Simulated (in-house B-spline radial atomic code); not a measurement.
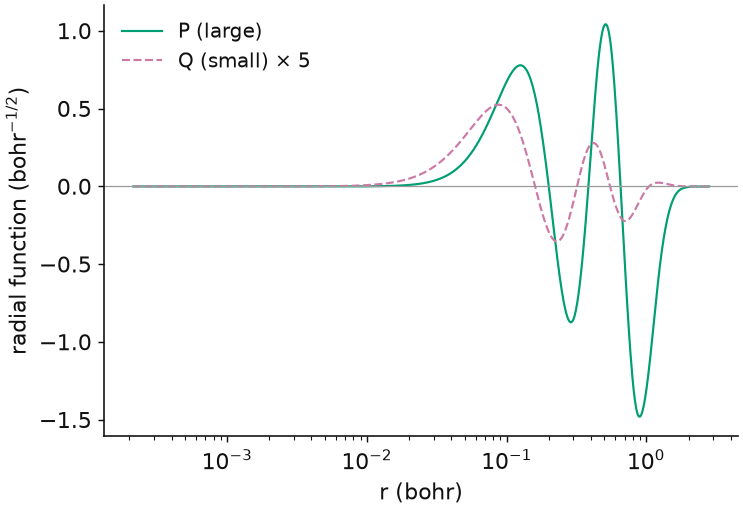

System: the plutonium ion Pu⁸²⁺, configuration [Ne] 3s1 7f1 (open shells shared over both j by 2j + 1). Level of theory: Dirac-Hartree-Fock, average of configuration, Fermi nucleus, basis-set limit. Computed with an in-house B-spline radial code.

```
Z = 94
electrons = 12.0
configuration = [Ne] 3s1 7f1
hamiltonian = dirac
method = hf
spin_polarised = False
nucleus = fermi
rms_radius = 5.8948
mass_number = 244
atomic_mass = 244.064204401
speed_of_light = 137.035999084
```

The plot shows the large and small radial components of the 7f5/2 spinor.

Q: Read the plot.

Answer: The spinor has κ = 3: the large component has l = 3 and 3 radial nodes (r = 0.200, 0.384 and 0.653 bohr), the small one has l = 2. The small component carries 0.19 % of the norm; ⟨r⟩ = 0.799 bohr and the eigenvalue is −1940 eV.

Cost: the run behind this needed 0.38 s of wall time on one thread (processor not recorded).
